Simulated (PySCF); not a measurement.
The calculation's input:

```
{"job": {"kind": "nmr", "xc": "PBE0", "basis": "pcSseg-1"}, "charge": 0, "multiplicity": 1}
C     -1.298785     1.643999     0.217093
Si    -2.163950     0.007293    -0.211498
O     -1.303766    -1.319055     0.125293
B     -0.200032    -1.896094     0.589375
B      1.066037    -0.983138     1.235781
O      1.903201    -0.315061     0.449001
Si     2.389001     0.168461    -1.006899
H     -0.380266     1.766462    -0.352475
H     -1.030950     1.684667     1.270984
H     -1.931839     2.501236     0.006956
H     -3.379590    -0.165837     0.588901
H     -2.392274    -0.096102    -1.656233
H     -0.177946    -3.080920     0.487896
H      1.273463    -0.859881     2.400856
H      1.602201    -0.399542    -2.107828
H      3.781832    -0.268985    -1.077295
H      2.236667     1.624526    -0.969817
```

Launched as:

```sh
OMP_NUM_THREADS=1 python probes_run.py task.json out
```

Geometry: GFN2-xTB.

Method: PBE0/pcSseg-1, SCF density, gas phase, non-relativistic in PySCF.

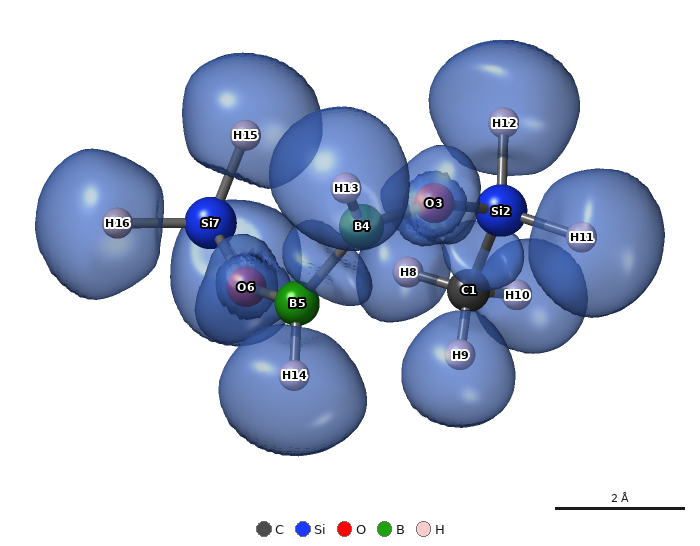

CH$_{10}$B$_{2}$O$_{2}$Si$_{2}$ (SMILES C[SiH2]OBBO[SiH3]). Isosurface of the electron localisation function at 0.8 (blue), seen from one side. Only the valence region is drawn (cores and ρ < 0.01 e/Å³ removed).

**Identify the bonds, lone pairs and shells in this picture.**

At this value the surface marks out one region between bonded B–B atoms (shared pairs), one region between bonded C–Si atoms (shared pairs), ten regions around hydrogen nuclei and two regions on O in which the atom's valence shell and bonds are merged.

Values along some short contacts:
B–O (1.33 Å): the ELF peaks at about 0.90 between the atoms; a polar covalent bond. Si–O (1.61 Å): the ELF peaks at about 0.85 between the atoms (a short, strongly polar bond).

Time and hardware: the PBE0/pcSseg-1 NMR shielding run behind this (17 atoms in its input) took 35 s on one thread of Arm Neoverse V1, with a peak memory of 0.88 GiB. The host was shared, so the time is rough.
